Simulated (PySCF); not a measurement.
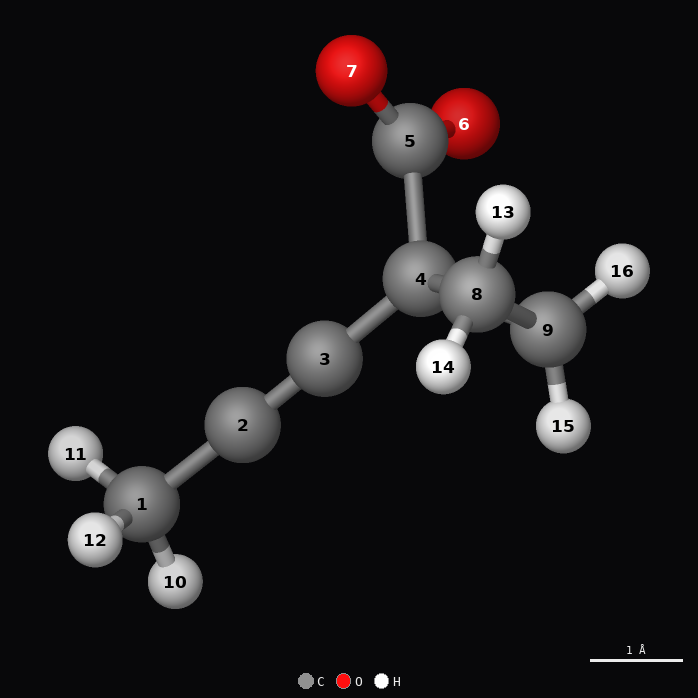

Orthographic view with a scale bar. State: charge −1, singlet. Geometry: an image of a reaction path computed with GFN2-xTB, not a minimum.

Give an XYZ file in the frame of the picture: x to the right, y up, z towards the viewer, origin at the mean of the atomic positions.

```xyz
16
C7H7O2
C   -2.45  -1.84  -0.95
C   -1.35  -0.97  -0.56
C   -0.45  -0.25  -0.21
C    0.60   0.63   0.18
C    0.48   2.13  -0.39
O    1.07   2.32  -1.45
O   -0.16   2.90   0.33
C    1.21   0.45   1.54
C    1.99   0.07   0.31
H   -2.09  -2.68  -1.54
H   -3.17  -1.28  -1.55
H   -2.96  -2.23  -0.06
H    1.50   1.35   2.07
H    0.84  -0.34   2.18
H    2.15  -0.98   0.12
H    2.80   0.71  -0.01
```

Timing: the PBE0/pcSseg-1 NMR shielding run behind this (16 atoms in its input) needed 33 s on one thread of Intel Xeon Platinum 8375C, with a peak memory of 0.86 GiB. The host was shared with other jobs.
